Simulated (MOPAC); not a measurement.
# BSi2H7O (SMILES [SiH3]BO[SiH3]) at PM6-DH2X

Aim: the electrostatic solvation energy at fixed shape (COSMO, acetonitrile) of BSi2H7O at PM6-DH2X, from 2 runs. 

The results are computed with MOPAC 23.2.5.

5 further runs of the same task are left out: 2 that didn't finish, 3 set aside as unsound or not needed.

## 1. Starting point

The species is BSi2H7O (11 atoms), meant as a singlet with charge 0. As SMILES, `[SiH3]BO[SiH3]`. The coordinates come from a GFN2-xTB relaxation. This is one conformer, not always the lowest.

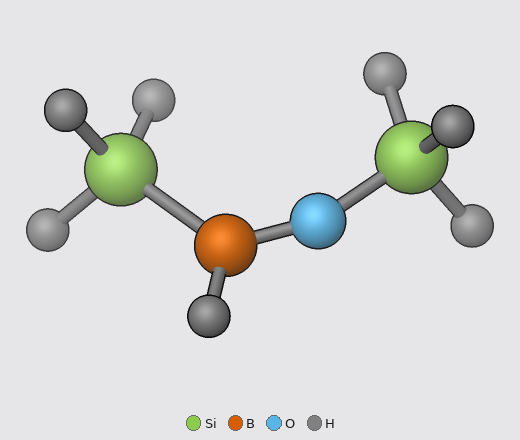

The structure, seen from a chosen angle (silicon green, boron orange, oxygen blue, hydrogen grey).

## 2. The energy at PM6-DH2X

Input file job.mop:

```
pm6-dh2x 1scf precise threads=1 aux(precision=6)
PM6-DH2X energy

Si    0.000000  0    0.000000  0    0.000000  0   0   0   0
B     1.975643  1    0.000000  0    0.000000  0   1   0   0
O     1.317980  1  122.978530  1    0.000000  0   2   1   0
Si    1.613705  1  157.478890  1    1.029770  1   3   2   1
H     1.471773  1  114.899000  1   15.938530  1   1   2   3
H     1.472153  1  104.686280  1  124.290080  1   1   5   2
H     1.470691  1  104.780880  1  110.287820  1   1   5   6
H     1.188016  1  115.381560  1 -178.346530  1   2   3   4
H     1.465912  1  112.095570  1   -1.838550  1   4   3   2
H     1.461310  1  111.306010  1  115.762180  1   4   9   3
H     1.461618  1  114.141190  1 -126.976140  1   4  10   9
```

Run with:

```console
$ mopac job.mop
```

job.out:

```text
MOPAC v23.2.5
PM6-DH2X CALCULATION RESULTS
[...]
           Empirical Formula: H7 O Si2 B  =    11 atoms
      MOLECULAR POINT GROUP   :   C1
[...]
          *                 WARNING                   *
          *                                           *
[...]
          *              END OF WARNING               *
          *                                           *
[...]
     SCF FIELD WAS ACHIEVED
[...]
          FINAL HEAT OF FORMATION =        -40.37358 KCAL/MOL =    -168.92306 KJ/MOL
          COSMO AREA              =        148.00 SQUARE ANGSTROMS
          COSMO VOLUME            =        143.70 CUBIC ANGSTROMS
          IONIZATION POTENTIAL    =          9.058877 EV
          HOMO LUMO ENERGIES (EV) =         -9.059 -0.609
          NO. OF FILLED LEVELS    =         12
          MOLECULAR WEIGHT        =         90.0357         POINT GROUP:  C1
[...]
                             CARTESIAN COORDINATES
   1   Si        0.000000000     0.000000000     0.000000000
   2    B        1.975643000     0.000000000     0.000000000
   3    O        2.693052105     1.105619942     0.000000000
   4   Si        2.986030983     2.692467071     0.011108211
   5    H       -0.619645843     1.283653126    -0.366591661
   6    H       -0.570579969    -0.327230901     1.317039442
   7    H       -0.589620726    -0.979129939    -0.925518222
   8    H        2.598797968    -1.011396753     0.011683747
   9    H        1.750651467     3.481414675    -0.006128981
  10    H        3.772092379     2.910270932    -1.201366892
  11    H        3.730575433     2.900251147     1.251594615
           Empirical Formula: H7 O Si2 B  =    11 atoms
[...]
              NET ATOMIC CHARGES AND DIPOLE CONTRIBUTIONS
  ATOM NO.   TYPE          CHARGE      No. of ELECS.   s-Pop       p-Pop       d-Pop
    1         Si           0.112217        3.8878     1.25819     2.14574     0.48386
    2          B           0.075443        2.9246     1.10334     1.82121
    3          O          -0.427899        6.4279     1.57471     4.85319
    4         Si           0.302184        3.6978     1.16179     1.65939     0.87664
    5          H          -0.018621        1.0186     1.01862
    6          H          -0.013605        1.0136     1.01360
    7          H          -0.014776        1.0148     1.01478
    8          H           0.042819        0.9572     0.95718
    9          H          -0.023491        1.0235     1.02349
   10          H          -0.017041        1.0170     1.01704
   11          H          -0.017231        1.0172     1.01723
 DIPOLE           X         Y         Z       TOTAL
 POINT-CHG.    -0.631     0.533     0.026     0.826
 HYBRID         0.760    -0.219    -0.028     0.791
 SUM            0.129     0.314    -0.001     0.339
[...]
 * JOB ENDED NORMALLY *
[...]
```

Run time: 0.04 s. Hardware: 1 thread of Arm Neoverse N1, shared host.

## 3. The energy at PM6-DH2X (COSMO acetonitrile)

Input file bh7osi2.mop:

```
PM6-DH2X 1SCF PRECISE CHARGE=0 EPS=35.7 AUX(PRECISION=6) THREADS=1
job BH7OSi2

Si    0.000000  0    0.000000  0    0.000000  0   0   0   0
B     1.975643  1    0.000000  0    0.000000  0   1   0   0
O     1.317980  1  122.978530  1    0.000000  0   2   1   0
Si    1.613705  1  157.478890  1    1.029770  1   3   2   1
H     1.471773  1  114.899000  1   15.938530  1   1   2   3
H     1.472153  1  104.686280  1  124.290080  1   1   5   2
H     1.470691  1  104.780880  1  110.287820  1   1   5   6
H     1.188016  1  115.381560  1 -178.346530  1   2   3   4
H     1.465912  1  112.095570  1   -1.838550  1   4   3   2
H     1.461310  1  111.306010  1  115.762180  1   4   9   3
H     1.461618  1  114.141190  1 -126.976140  1   4  10   9
```

Run with:

```console
$ mopac bh7osi2.mop
```

bh7osi2.out:

```text
MOPAC v23.2.5
PM6-DH2X CALCULATION RESULTS
[...]
           Empirical Formula: H7 O Si2 B  =    11 atoms
      MOLECULAR POINT GROUP   :   C1
[...]
          *                 WARNING                   *
          *                                           *
[...]
          *              END OF WARNING               *
          *                                           *
[...]
     SCF FIELD WAS ACHIEVED
[...]
          FINAL HEAT OF FORMATION =        -41.15580 KCAL/MOL =    -172.19588 KJ/MOL
          VAN DER WAALS AREA      =        148.00 SQUARE ANGSTROMS
          DIELECTRIC ENERGY       =         -0.03648 EV
          COSMO AREA              =        148.00 SQUARE ANGSTROMS
          COSMO VOLUME            =        143.70 CUBIC ANGSTROMS
          IONIZATION POTENTIAL    =          9.088961 EV
          HOMO LUMO ENERGIES (EV) =         -9.089 -0.612
          NO. OF FILLED LEVELS    =         12
          MOLECULAR WEIGHT        =         90.0357         POINT GROUP:  C1
[...]
                             CARTESIAN COORDINATES
   1   Si        0.000000000     0.000000000     0.000000000
   2    B        1.975643000     0.000000000     0.000000000
   3    O        2.693052105     1.105619942     0.000000000
   4   Si        2.986030983     2.692467071     0.011108211
   5    H       -0.619645843     1.283653126    -0.366591661
   6    H       -0.570579969    -0.327230901     1.317039442
   7    H       -0.589620726    -0.979129939    -0.925518222
   8    H        2.598797968    -1.011396753     0.011683747
   9    H        1.750651467     3.481414675    -0.006128981
  10    H        3.772092379     2.910270932    -1.201366892
  11    H        3.730575433     2.900251147     1.251594615
           Empirical Formula: H7 O Si2 B  =    11 atoms
[...]
              NET ATOMIC CHARGES AND DIPOLE CONTRIBUTIONS
  ATOM NO.   TYPE          CHARGE      No. of ELECS.   s-Pop       p-Pop       d-Pop
    1         Si           0.120860        3.8791     1.25636     2.13822     0.48457
    2          B           0.077419        2.9226     1.10368     1.81890
    3          O          -0.439863        6.4399     1.57590     4.86397
    4         Si           0.305165        3.6948     1.16202     1.66026     0.87255
    5          H          -0.018113        1.0181     1.01811
    6          H          -0.012995        1.0130     1.01299
    7          H          -0.015667        1.0157     1.01567
    8          H           0.036769        0.9632     0.96323
    9          H          -0.017958        1.0180     1.01796
   10          H          -0.017749        1.0177     1.01775
   11          H          -0.017868        1.0179     1.01787
 DIPOLE           X         Y         Z       TOTAL
 POINT-CHG.    -0.778     0.617     0.033     0.994
 HYBRID         0.840    -0.213    -0.033     0.867
 SUM            0.061     0.404    -0.000     0.409
[...]
 * JOB ENDED NORMALLY *
[...]
```

Run time: 0.06 s. Hardware: 1 thread of Arm Neoverse N1, shared host.

## 4. What came out

Level: PM6-DH2X.

| quantity | value |
| --- | --- |
| gas phase: dipole moment | 0.34 D |
| gas phase: HOMO energy | -9.06 eV |
| gas phase: LUMO energy | -0.61 eV |
| gas phase: HOMO–LUMO gap | 8.45 eV |
| gas phase: heat of formation | -40.4 kcal/mol |
| COSMO, acetonitrile: dipole moment | 0.41 D |
| COSMO, acetonitrile: HOMO energy | -9.09 eV |
| COSMO, acetonitrile: LUMO energy | -0.61 eV |
| COSMO, acetonitrile: HOMO–LUMO gap | 8.48 eV |
| COSMO, acetonitrile: heat of formation | -41.2 kcal/mol |
| energy change from gas to solvent at fixed shape | -0.034 eV |

The solvent model (COSMO, acetonitrile) lowers the energy by 0.03 eV (−0.8 kcal/mol) at the same shape. It holds the electrostatic part alone, without cavity or dispersion terms.
